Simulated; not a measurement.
**A series of single points on La$_{2}$As$_{2}$O**

System: La$_{2}$As$_{2}$O (slab, 5 atoms in the cell).
Method: DFT PBE, scalar-relativistic, plane waves, PAW, no spin polarisation.

The 5 runs differ only in the geometry, by a shift of atoms along one path in a fixed cell. The shift s is measured from run 3: O5 moves along the Cartesian direction (0.00, 0.00, 1.00).

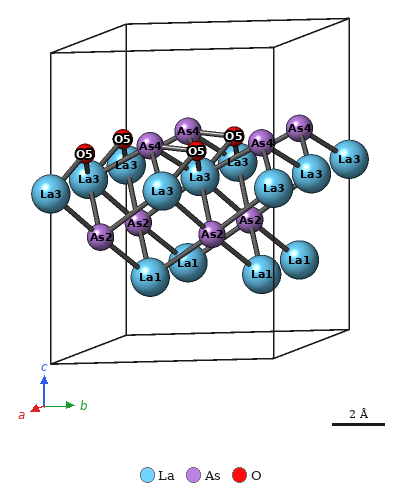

Figure 1. The structure of run 3 (ball-and-stick view of the 2 × 2 repeat of the cell, with the vacuum cut short, seen slightly off an axis; atoms are numbered from 1 in the order of the input).

## Input of run 3
```yaml
crystal:
  lattice:
    - [4.3798773225, 0.0, 0.0]
    - [-2.1899386613, 3.7930850268, 0.0]
    - [0.0, 0.0, 24.3642322881]
  atoms:
    - { symbol: La, position: [0.3333333333, 0.6666666667, 0.3488720637] }
    - { symbol: As, position: [0.6666666666, 0.3333333333, 0.4222615064] }
    - { symbol: La, position: [0.0, 0.0, 0.5007122547] }
    - { symbol: As, position: [0.3333333333, 0.6666666667, 0.5594880714] }
    - { symbol: O, position: [0.5833333333, 1.1666666667, 0.554625581] }
basis:
  ecutwfc: 420
kpoints:
  mp_grid: { grid: [9, 9, 1] }
hamiltonian:
  xc: pbe
scf:
  occupations: { method: gaussian, width: 0.1 }
output:
  forces: true
  stress: true
  eigenvalues: true
  write_density: true
  write_potential: true
  elf: true
  volumetric_format: npy
efield:
  axis: 3
  dipole_correction: true
  ramp_width: 0.04
```

Command:
```bash
dft run input.yaml --threads 2 --pin off --max-ram 4096MiB --backend cpu --events-out ev --progress --plain --runs-dir out
```

Run 4 differs from it as follows:
```diff
-    - { symbol: O, position: [0.5833333333, 1.1666666667, 0.554625581] }
+    - { symbol: O, position: [0.5833333333, 1.1666666667, 0.6243999937] }
```

## Results, with one run withheld

| run | shift s of O5 (Å) | free energy per atom, from the lowest run given (meV) | force along the path (eV/Å) |
| --- | --- | --- | --- |
| 1 | −0.8500 | 70.43 | 1.530 |
| 2 | −0.6000 | 7.80 | 0.914 |
| 3 | 0.0000 | 0.00 | −0.577 |
| 4 | 1.7000 | ? | ? |
| 5 | 2.7000 | 1192.73 | −1.247 |

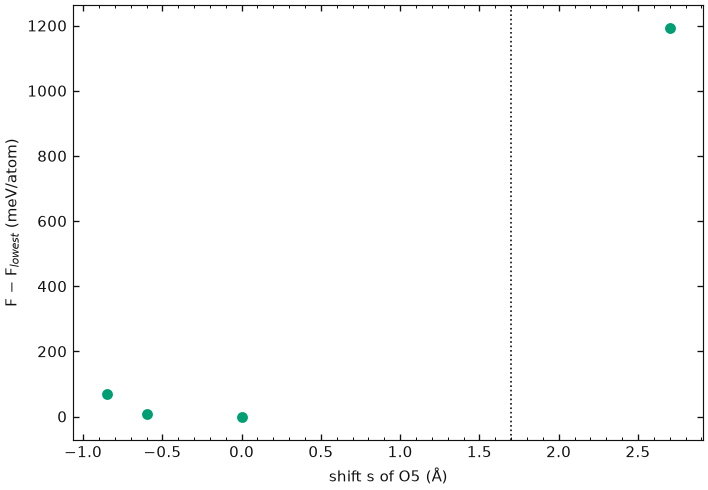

Figure 2. Free energy per atom of the runs given; the dotted line marks run 4.

What should run 4 give?

A quadratic polynomial in the coordinate, fitted to the 4 runs given, misses them by at most 12.66 meV per atom. With x = s − 0.3125, it reads F = 24.349 + 138.43 x + 147.03 x² (meV per atom). At run 4 it gives 499.48 meV per atom, and the run itself gives 757.67. The slope of the fit gives a force −dF/ds of −2.732 eV/Å along the path (summed over the atoms that move), and the printed forces give −3.049 eV/Å. The fit has its minimum at s = −0.1583 Å. So low a polynomial doesn't follow these energies more closely.

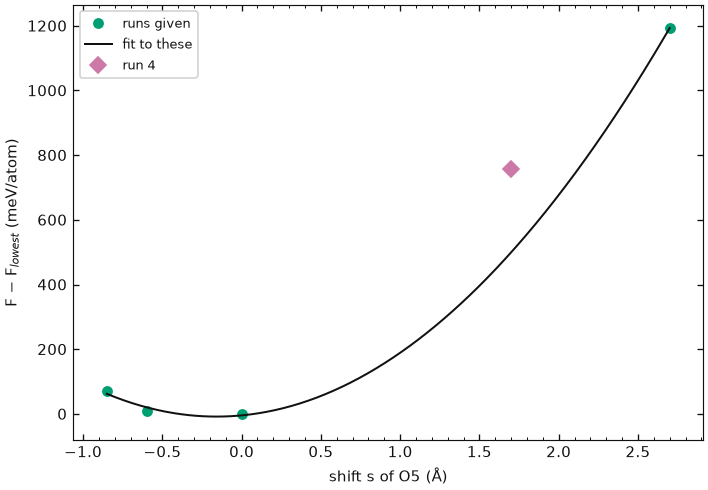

Figure 3. The fit and the withheld run.

## Output, shortened to warnings, some set-up lines, iterations and results (run 4)
```
WARN: The output density's exchange-correlation potential varies sharply where the density is thin. Do not read a vacuum level from v_tot or v_xc, or from such a field of the output density. On a cell that repeats whose density bears no net charge and no dipole along the vacuum's axis use v_es (v_loc + v_h of the components); under efield.dipole_correction with no amplitude use v_es + v_field, …
Basis set: ecut = 420 eV, 7983 PW (Γ), exchange–correlation on 60×60×360 points (8 copies of the dense FFT grid, shifted against one another)
Symmetry: 2 space group operations
k-points: 25 of 81 (time reversal used)
Initial density: superposition of atomic densities (neutral atoms: chi_scale 0, normalization atom), corrected by the library's trained network
[...]
SCF iter   1: F=—  HF=-22777.969639 eV  |F-HF|=—  |Δ(HF+E_count)|=         —  Δρ=9.27e-3  dr2=3.58e0  ethr=1.77e-3  p=-0.470 e·Å  D=-2.10e-1 V/Å  ΔV_dip=5.12 eV  …
SCF iter   2: F=—  HF=-22777.887541 eV  |F-HF|=—  |Δ(HF+E_count)|=   8.21e-2  Δρ=4.31e-3  dr2=4.63e-1  ethr=1.77e-3  p=-0.446 e·Å  D=-2.00e-1 V/Å  ΔV_dip=4.86 eV  …
SCF iter   3: F=—  HF=-22777.895181 eV  |F-HF|=—  |Δ(HF+E_count)|=   7.64e-3  Δρ=3.85e-3  dr2=3.37e-2  ethr=7.98e-4  p=-0.436 e·Å  D=-1.95e-1 V/Å  ΔV_dip=4.75 eV  …
SCF iter   4: F=—  HF=-22777.890818 eV  |F-HF|=—  |Δ(HF+E_count)|=   4.36e-3  Δρ=6.12e-4  dr2=8.79e-4  ethr=5.80e-5  p=-0.433 e·Å  D=-1.94e-1 V/Å  ΔV_dip=4.72 eV  …
SCF iter   5: F=—  HF=-22777.891076 eV  |F-HF|=—  |Δ(HF+E_count)|=   2.58e-4  Δρ=1.91e-4  dr2=1.78e-4  ethr=1.52e-6  p=-0.435 e·Å  D=-1.94e-1 V/Å  ΔV_dip=4.73 eV  …
SCF iter   6: F=—  HF=-22777.891127 eV  |F-HF|=—  |Δ(HF+E_count)|=   5.19e-5  Δρ=8.81e-5  dr2=2.64e-4  ethr=3.07e-7  p=-0.436 e·Å  D=-1.95e-1 V/Å  ΔV_dip=4.75 eV  …
SCF iter   7: F=—  HF=-22777.891138 eV  |F-HF|=—  |Δ(HF+E_count)|=   1.05e-5  Δρ=3.96e-5  dr2=3.05e-5  ethr=3.07e-7  p=-0.436 e·Å  D=-1.95e-1 V/Å  ΔV_dip=4.75 eV  …
SCF iter   8: F=—  HF=-22777.891165 eV  |F-HF|=—  |Δ(HF+E_count)|=   2.66e-5  Δρ=1.31e-5  dr2=3.19e-6  ethr=5.25e-8  p=-0.437 e·Å  D=-1.95e-1 V/Å  ΔV_dip=4.76 eV  …
SCF iter   9: F=—  HF=-22777.891165 eV  |F-HF|=—  |Δ(HF+E_count)|=   5.77e-7  Δρ=5.16e-6  dr2=9.27e-7  ethr=5.51e-9  p=-0.437 e·Å  D=-1.95e-1 V/Å  ΔV_dip=4.76 eV  …
SCF iter  10: F=-22777.891165 eV  HF=-22777.891165 eV  |F-HF|=1.28e-7  |Δ(HF+E_count)|=   1.09e-7  Δρ=2.50e-6  dr2=5.47e-8  ethr=1.72e-10  p=-0.437 e·Å  D=-1.95e-1 V/Å  …
SCF 1 converged in 10 iterations: F = -22777.891165 eV  dr2 = 5.47e-8
WARN: The output density's exchange-correlation potential varies sharply where the density is thin. Do not read a vacuum level from v_tot or v_xc, or from such a field of the output density. On a cell that repeats whose density bears no net charge and no dipole along the vacuum's axis use v_es …
SCF converged after 10 iterations
Free energy (F): -22777.891165 eV
Harris-Foulkes:  -22777.891165 eV  (|F-HF|=1.28e-7)
Internal energy: -22777.844230 eV  (E = F + TS)
E sigma→0 (E₀):  -22777.867698 eV
Entropy (-TS):   -0.046936 eV (-9.387 meV/atom)
Fermi energy:    -0.670272 eV
Dipole field:    D = -0.195427 V/Å  (p = -0.437149 e·Å, saw-weighted, corrected)
Work function:   Φ+ = 7.8955 eV   Φ− = 3.1340 eV
[...]
```

The program warns: the exchange-correlation potential is rough where the density is thin.

Run times: 5 timed runs behind this (PBE single point; inputs of 5 atoms) took 17 to 37 s of wall time each (median 18 s), on 2 threads of Intel Xeon Platinum 8488C (Sapphire Rapids). The hosts were shared, and the program was a development build.
